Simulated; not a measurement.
Single-point calculation, with input and output: C2H4FGa

System: C2H4FGa.
Method: PBE/def2-SVP, RKS.

The geometry was optimised with PBE0/def2-SVP.

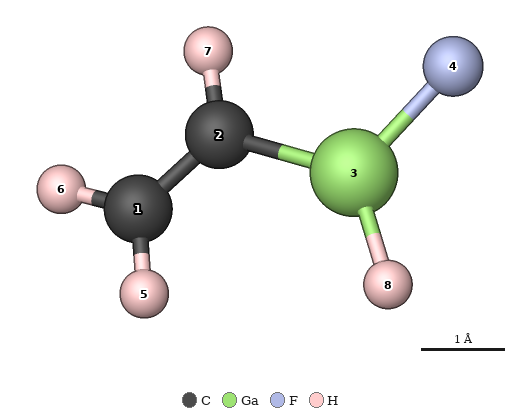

*The structure (ball-and-stick view, seen at a tilt; atoms are numbered from 1 in the order of the input). Sticks mark near contacts.*

Bond lengths as drawn: C–C 1.34 Å, C–Ga 1.94 Å, C–H 1.10 Å, F–Ga 1.76 Å and Ga–H 1.56 Å.

Input file
```yaml
basis:
  gaussian: {orbitals: def2-SVP}
crystal:
  periodic: [false, false, false]
  atoms:
    - symbol: C
      position_ang: [-0.841345, 1.177146, 0.062099]
    - symbol: C
      position_ang: [0.345780, 0.568081, -0.066736]
    - symbol: Ga
      position_ang: [0.490185, -1.364065, -0.009193]
    - symbol: F
      position_ang: [2.114408, -2.018262, -0.195827]
    - symbol: H
      position_ang: [-1.773899, 0.617147, 0.204137]
    - symbol: H
      position_ang: [-0.947282, 2.268886, 0.032674]
    - symbol: H
      position_ang: [1.241351, 1.185888, -0.206490]
    - symbol: H
      position_ang: [-0.629299, -2.435020, 0.179436]
hamiltonian: {xc: {name: PBE}}
```

Run as:
```bash
dft run job.yaml --threads 1 --pin off --max-ram 3480MiB --events-out events.jsonl --progress --plain --runs-dir runs
```

Output
```
Functional definition: PBE
  name "PBE"
  parameter kappa = 0.804
  parameter beta = 0.06672455060314922
  exchange = pbe_x(kappa = kappa, mu = beta*pi^2/3)
  correlation = pbe_c(beta = beta)
1051 factors; their error is unknown
mean field evaluation 1: about -57200.6191 eV, gradient 6.8e1 eV
mean field evaluation 2: about -57166.2054 eV, gradient 1.4e2 eV
mean field evaluation 4: about -57209.9354 eV, gradient 1.5e1 eV
mean field evaluation 8: about -57210.3975 eV, gradient 2.4e-1 eV
mean field evaluation 16: about -57210.3378 eV, gradient 4.1e-4 eV
mean field -57210.33779028 eV, -2102.4411352331 hartree, gradient 1.8e-5 eV, S^2 0.000000; 0 other end points of the search recorded, 0 dependent functions left out
reference -57210.33782796 eV, -2102.4411366179 hartree; 28, 28 occupied and 66, 66 virtual orbitals, 1051 factors
Total energy: -57210.33782796 eV, -2102.4411366179 hartree
```

Key numbers

| quantity | value |
| --- | --- |
| outcome | converged |
| total energy | −2102.441137 hartree |
| basis functions | 94 |
| SCF solution under orbital rotations | stable |
| hardware | 1 thread of Arm Neoverse V1, 24 GiB of memory available, shared host |
| wall time | 2.3 s |
| peak memory | 0.12 GiB |
